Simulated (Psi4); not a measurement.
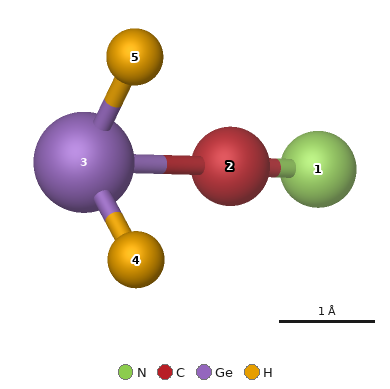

The input geometry (ball-and-stick view, seen at a tilt; atoms are numbered from 1 in the order of the input). Sticks mark near contacts. Bond lengths as drawn: C–Ge 1.92 Å, C–N 1.22 Å and Ge–H 1.47 Å.

## Single-point calculation, with input and output: CH2GeN

CH2GeN, multiplicity 2, computed with MP2/STO-3G, UHF (Psi4 1.11).

The geometry was optimised with mp2/STO-3G.

The input (input.dat):
```
memory 1600 MB

molecule {
  0 2
  N      2.61487451    -2.24403088     2.39656768
  C      1.42177135    -1.13363536     0.75647249
  Ge    -0.26496039     0.50496317    -1.99968929
  H     -2.77388929    -0.33898285    -1.14925773
  H     -0.44538010     2.92114809    -0.63598355
  units bohr
  symmetry c1
}

set {
  basis       STO-3G
  reference   uhf
  freeze_core true
}

result = energy("mp2")
```

Hardware: 1 thread of Intel Xeon (Granite Rapids), 128 GiB of memory available, shared host.

Command:
```bash
psi4 -n 1 input.dat output.dat
```

The program's output:
```
Psi4 1.11 release

  Memory set to   1.490 GiB by Python driver.

    SCF Algorithm Type (re)set to DF.

   => Loading Basis Set <=

    Name: STO-3G
    Role: ORBITAL
    Keyword: BASIS

         ---------------------------------------------------------
                                   SCF
                              UHF Reference
                        1 Threads,   1525 MiB Core
         ---------------------------------------------------------

  ==> Geometry <==

    Molecular point group: c1
    Full point group: C1

    Geometry (in Bohr), charge = 0, multiplicity = 2:

       Center              X                  Y                   Z               Mass
    ------------   -----------------  -----------------  -----------------  -----------------
         N            2.312275698773    -2.194029735298     3.446025369711    14.003074004430
         C            1.119172538773    -1.083634215298     1.805930179711    12.000000000000
         GE          -0.567559201227     0.554964314702    -0.950231600289    73.921177761000
         H           -3.076488101227    -0.288981705298    -0.099800040289     1.007825032230
         H           -0.747978911227     2.971149234702     0.413474139711     1.007825032230

  Running in c1 symmetry.

  Rotational constants: A =      3.91533  B =      0.12011  C =      0.11986 [cm^-1]
  Rotational constants: A = 117378.71491  B =   3600.89244  C =   3593.24882 [MHz]
  Nuclear repulsion =  136.839724370401427

  Charge       = 0
  Multiplicity = 2
  Electrons    = 47
  Nalpha       = 24
  Nbeta        = 23

  ==> Algorithm <==

  SCF Algorithm Type is DF.
  DIIS enabled.
  MOM disabled.
  Fractional occupation disabled.
  Guess Type is SAD.
  Energy threshold   = 1.00e-08
  Density threshold  = 1.00e-08
  Integral threshold = 1.00e-12

  ==> Primary Basis <==

  Basis Set: STO-3G
    Blend: STO-3G
    Number of shells: 16
    Number of basis functions: 30
    Number of Cartesian functions: 31
    Spherical Harmonics?: true
    Max angular momentum: 2

   => Loading Basis Set <=

    Name: (STO-3G AUX)
    Role: JKFIT
    Keyword: DF_BASIS_SCF

  ==> Integral Setup <==

  DFHelper Memory: AOs need 0.005 GiB; user supplied 1.118 GiB.
  SCF_SUBTYPE=INCORE selected. In-core MEM_DF algorithm will be used.
  Using in-core AOs.

  ==> MemDFJK: Density-Fitted J/K Matrices <==

    J tasked:                   Yes
    K tasked:                   Yes
    wK tasked:                   No
    Memory [MiB]:              1144
    Algorithm:                 Core
    Schwarz Cutoff:           1E-12
    Mask sparsity (%):       4.2222
    Fitting Condition:        1E-10

   => Auxiliary Basis Set <=

  Basis Set: (STO-3G AUX)
    Blend: DEF2-UNIVERSAL-JKFIT
    Number of shells: 122
    Number of basis functions: 454
    Number of Cartesian functions: 593
    Spherical Harmonics?: true
    Max angular momentum: 5

  Minimum eigenvalue in the overlap matrix is 1.9393773087E-01.
  Reciprocal condition number of the overlap matrix is 9.6202906063E-02.
    Using symmetric orthogonalization.

  ==> Pre-Iterations <==

  SCF Guess: Superposition of Atomic Densities via on-the-fly atomic UHF (no occupation information).

   -------------------------
    Irrep   Nso     Nmo
   -------------------------
     A         30      30
   -------------------------
    Total      30      30
   -------------------------

  ==> Iterations <==

                           Total Energy        Delta E     RMS |[F,P]|

   @DF-UHF iter SAD: -2139.69764866546848   -2.13970e+03   0.00000e+00
   @DF-UHF iter   1: -2143.30399864830315   -3.60635e+00   2.69959e-02 ADIIS/DIIS
   @DF-UHF iter   2: -2143.59671225648253   -2.92714e-01   1.92477e-02 ADIIS/DIIS
   @DF-UHF iter   3: -2143.93451813633101   -3.37806e-01   4.03863e-03 ADIIS/DIIS
   @DF-UHF iter   4: -2143.97266246459913   -3.81443e-02   2.20564e-03 ADIIS/DIIS
   @DF-UHF iter   5: -2143.98926900930701   -1.66065e-02   1.19696e-03 ADIIS/DIIS
   @DF-UHF iter   6: -2143.99212093794540   -2.85193e-03   8.16335e-04 ADIIS/DIIS
   @DF-UHF iter   7: -2143.99357759090617   -1.45665e-03   5.45098e-04 ADIIS/DIIS
   @DF-UHF iter   8: -2143.99466445026792   -1.08686e-03   5.09258e-04 ADIIS/DIIS
   @DF-UHF iter   9: -2143.99608476023832   -1.42031e-03   4.96608e-04 ADIIS/DIIS
   @DF-UHF iter  10: -2143.99769798690158   -1.61323e-03   4.42991e-04 ADIIS/DIIS
   @DF-UHF iter  11: -2143.99982747103286   -2.12948e-03   3.24505e-04 ADIIS/DIIS
   @DF-UHF iter  12: -2143.99952981847855    2.97653e-04   2.84186e-04 ADIIS/DIIS
   @DF-UHF iter  13: -2144.00027062867821   -7.40810e-04   5.26045e-05 DIIS
   @DF-UHF iter  14: -2144.00027719188665   -6.56321e-06   4.44808e-05 DIIS
   @DF-UHF iter  15: -2144.00028841576614   -1.12239e-05   9.76032e-06 DIIS
   @DF-UHF iter  16: -2144.00028866653020   -2.50764e-07   7.78019e-06 DIIS
   @DF-UHF iter  17: -2144.00028900993357   -3.43403e-07   3.22414e-06 DIIS
   @DF-UHF iter  18: -2144.00028906750549   -5.75719e-08   1.44126e-06 DIIS
   @DF-UHF iter  19: -2144.00028908093373   -1.34282e-08   3.73657e-07 DIIS
   @DF-UHF iter  20: -2144.00028908146987   -5.36147e-10   2.45584e-07 DIIS
   @DF-UHF iter  21: -2144.00028908171134   -2.41471e-10   1.61398e-07 DIIS
   @DF-UHF iter  22: -2144.00028908189461   -1.83263e-10   5.35071e-09 DIIS
  Energy and wave function converged.

  ==> Post-Iterations <==

   @Spin Contamination Metric:   5.392307228E-01
   @S^2 Expected:                7.500000000E-01
   @S^2 Observed:                1.289230723E+00
   @S   Expected:                5.000000000E-01
   @S   Observed:                5.000000000E-01

    Orbital Energies [Eh]
    ---------------------

    Alpha Occupied:

       1A   -400.580675     2A    -50.424771     3A    -45.489345
       4A    -45.487702     5A    -45.487223     6A    -15.320539
       7A    -10.952365     8A     -6.510398     9A     -4.554311
      10A     -4.549349    11A     -4.547739    12A     -1.130026
      13A     -0.727733    14A     -0.690435    15A     -0.687867
      16A     -0.687338    17A     -0.685684    18A     -0.685366
      19A     -0.520729    20A     -0.440105    21A     -0.433035
      22A     -0.401648    23A     -0.396190    24A     -0.341512

    Alpha Virtual:

      25A      0.350844    26A      0.356084    27A      0.430301
      28A      0.491678    29A      0.694216    30A      1.153133

    Beta Occupied:

       1A   -400.578138     2A    -50.422173     3A    -45.486361
       4A    -45.486204     5A    -45.484623     6A    -15.292618
       7A    -10.983539     8A     -6.502377     9A     -4.545117
      10A     -4.544956    11A     -4.539103    12A     -1.070949
      13A     -0.718471    14A     -0.688235    15A     -0.684276
      16A     -0.684173    17A     -0.682952    18A     -0.681668
      19A     -0.515098    20A     -0.435477    21A     -0.388687
      22A     -0.372167    23A     -0.346479

    Beta Virtual:

      24A      0.096559    25A      0.379815    26A      0.382984
      27A      0.443520    28A      0.518973    29A      0.696859
      30A      1.154459

    Final Occupation by Irrep:
              A
    DOCC [    23 ]
    SOCC [     1 ]
    NA   [    24 ]
    NB   [    23 ]

  @DF-UHF Final Energy: -2144.00028908189461

   => Energetics <=

    Nuclear Repulsion Energy =            136.8397243704014272
    One-Electron Energy =               -3278.8141016515810406
    Two-Electron Energy =                 997.9740881992852337
    Total Energy =                      -2144.0002890818946071

  UHF NO Occupations:
  HONO-2 :   22  A 1.8654831
  HONO-1 :   23  A 1.8561523
  HONO-0 :   24  A 1.0000000
  LUNO+0 :   25  A 0.1438477
  LUNO+1 :   26  A 0.1345169
  LUNO+2 :   27  A 0.0075651
  LUNO+3 :   28  A 0.0020451

Computation Completed

Properties will be evaluated at   0.000000,   0.000000,   0.000000 [a0]

Properties computed using the SCF density matrix

 Multipole Moments:

 ------------------------------------------------------------------------------------
     Multipole            Electronic (a.u.)      Nuclear  (a.u.)        Total (a.u.)
 ------------------------------------------------------------------------------------

 L = 1.  Multiply by 2.5417464519 to convert [e a0] to [Debye]
 Dipole X            :         -1.3493283            0.9146037           -0.4347246
 Dipole Y            :          1.9626936           -1.4189878            0.5437057
 Dipole Z            :         -6.3453765            4.8640216           -1.4813550
 Magnitude           :                                                    1.6367694

 ------------------------------------------------------------------------------------

	total time  =          1 seconds =       0.02 minutes

  //>>>>>>>>>>>>>>>>>>>>>>>>>>>>>>>>>>>//
  //               DFMP2               //
  //<<<<<<<<<<<<<<<<<<<<<<<<<<<<<<<<<<<//

   => Loading Basis Set <=

    Name: (STO-3G AUX)
    Role: RIFIT
    Keyword: DF_BASIS_MP2

	 --------------------------------------------------------
	                          DF-MP2
	      2nd-Order Density-Fitted Moller-Plesset Theory
	              UMP2 Wavefunction,   1 Threads

	 --------------------------------------------------------

	 --------------------------------------------------------
	                 NBF =    30, NAUX =   251
	 --------------------------------------------------------
	   CLASS    FOCC     OCC    AOCC    AVIR     VIR    FVIR
	   ALPHA      11      24      13       6       6       0
	    BETA      11      23      12       7       7       0
	 --------------------------------------------------------

	-----------------------------------------------------------
	 ==================> DF-MP2 Energies <====================
	-----------------------------------------------------------
	 Reference Energy          =   -2144.0002890818946071 [Eh]
	 Singles Energy            =      -0.0000000000000000 [Eh]
	 Same-Spin Energy          =      -0.0296518946543413 [Eh]
	 Opposite-Spin Energy      =      -0.1054483356830994 [Eh]
	 Correlation Energy        =      -0.1351002303374406 [Eh]
	 Total Energy              =   -2144.1353893122318368 [Eh]
	-----------------------------------------------------------
	 ================> DF-SCS-MP2 Energies <==================
	-----------------------------------------------------------
	 SCS Same-Spin Scale       =       0.3333333333333333 [-]
	 SCS Opposite-Spin Scale   =       1.2000000000000000 [-]
	 SCS Same-Spin Energy      =      -0.0098839648847804 [Eh]
	 SCS Opposite-Spin Energy  =      -0.1265380028197192 [Eh]
	 SCS Correlation Energy    =      -0.1364219677044997 [Eh]
	 SCS Total Energy          =   -2144.1367110495989436 [Eh]
	-----------------------------------------------------------

	total time  =          0 seconds =       0.00 minutes

    Psi4 run time: 0:00:01.00
```

Summary:

| quantity | value |
| --- | --- |
| outcome | converged |
| total energy | −2144.135389 hartree |
| SCF energy | −2144.000289 hartree |
| MP2 energy | −2144.135389 hartree |
| correlation energy | −0.135100 hartree |
| basis functions | 30 |
| ⟨S²⟩ | 1.289 |
| wall time | 2.2 s |
| peak memory | 0.2 GiB |

The record of the run, not the program, notes: spin contaminated. ⟨S²⟩ is 1.29 against 0.75 for a pure state: the solution is spin-contaminated.
